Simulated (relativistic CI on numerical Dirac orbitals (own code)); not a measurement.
# Relativistic CI calculation, with input and output: Os⁵⁺

System: Os⁵⁺.
Method: Dirac-Coulomb-Breit CI, KLI orbitals optimised for each configuration, model QED (radiative potential, 1s self-energy scaled to tabulated hydrogen-like ionisation energies), valence Slater integrals scaled by 0.8, multiplet model of core-to-valence dipole absorption in a parametric crystal field (relativistic CI on numerical Dirac orbitals, in-house).

### Input
```
atom Os  Z=76  charge=5  electrons=71
nucleus A=192  rms_radius_fm=5.4126
hamiltonian dirac-coulomb  breit=on  qed=on  c_scale=1
orbitals kli  potential=per-configuration
slater_scale 0.8
correlation none
mixing on
configurations
  [Xe] 4f14 5d3
  [He] 2s2 2p5 3s2 3p6 3d10 4s2 4p6 4d10 4f14 5s2 5p6 5d4
end
absorption L2,3 T=80 lorentz=7.5 gauss=1
crystal_field Td 10Dq=-21200
```

The program writes its results to a structured record and prints no log; tables and figures of this report are taken from that record.

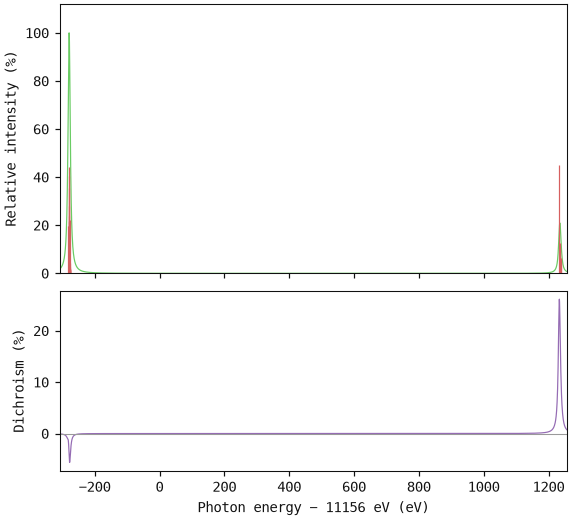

Figure 1. L₂,₃ X-ray absorption of Os⁵⁺, [Xe] 4f¹⁴ 5d³, in a field of Td symmetry with 10Dq = −21,200 cm⁻¹. Sticks are the strongest transitions, on a scale of their own. Multiplet model: relativistic Dirac–Coulomb–Breit theory, one configuration a step, Slater integrals scaled by 0.8, 80 K, Voigt broadening (Lorentzian 7.5 eV, Gaussian 1 eV full widths), computed with a radial Dirac CI code. Dichroism is for the ground state at zero temperature, magnetised by an exchange field of 10 meV on Sz. The main maxima lie at 10877.2 eV (100) and 12391.0 eV (21), heights in % of the largest; the centroid is at 11155.7 eV. The lower edge holds 0.82 of the intensity (branching ratio, edges parted at 11638 eV), and the core spin-orbit splitting of the orbitals is 1550 eV. The ground state has S = 0.92. The circular dichroism (Δm = −1 less Δm = +1) is largest at 12389.5 eV, 26 % of the isotropic maximum; its integrals over the lower and upper edge are −0.012 and 0.069 of the sum over the three polarisations. The magnetised ground state has ⟨Lz⟩ = 0.99 and ⟨Sz⟩ = −0.66.

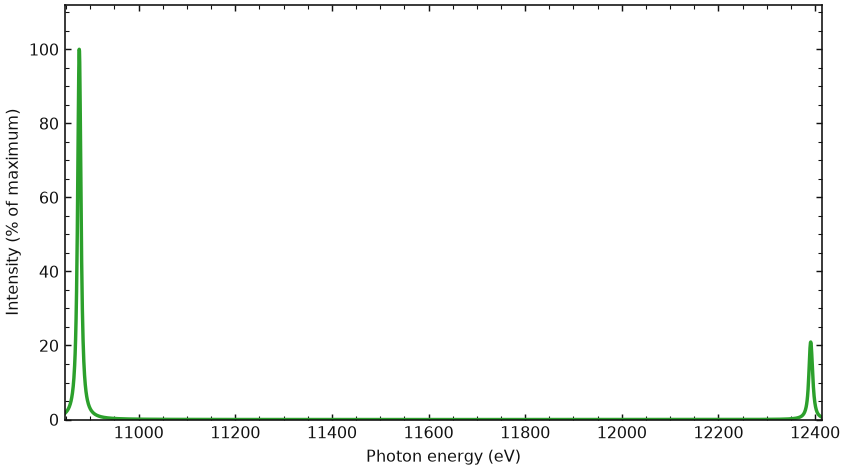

Figure 2. L₂,₃ X-ray absorption of Os⁵⁺ (osmium, Z = 76), [Xe] 4f¹⁴ 5d³, in a field of Td symmetry with 10Dq = −21,200 cm⁻¹. The ground state has S = 0.92.

### Summary

| quantity | value |
| --- | --- |
| outcome | converged |
| hardware | 1 CPU thread, shared host |
| CPU time | 1.7 s |

### Remarks

To bear in mind: free-ion energies, so absolute edge positions are off by a few eV from solids.
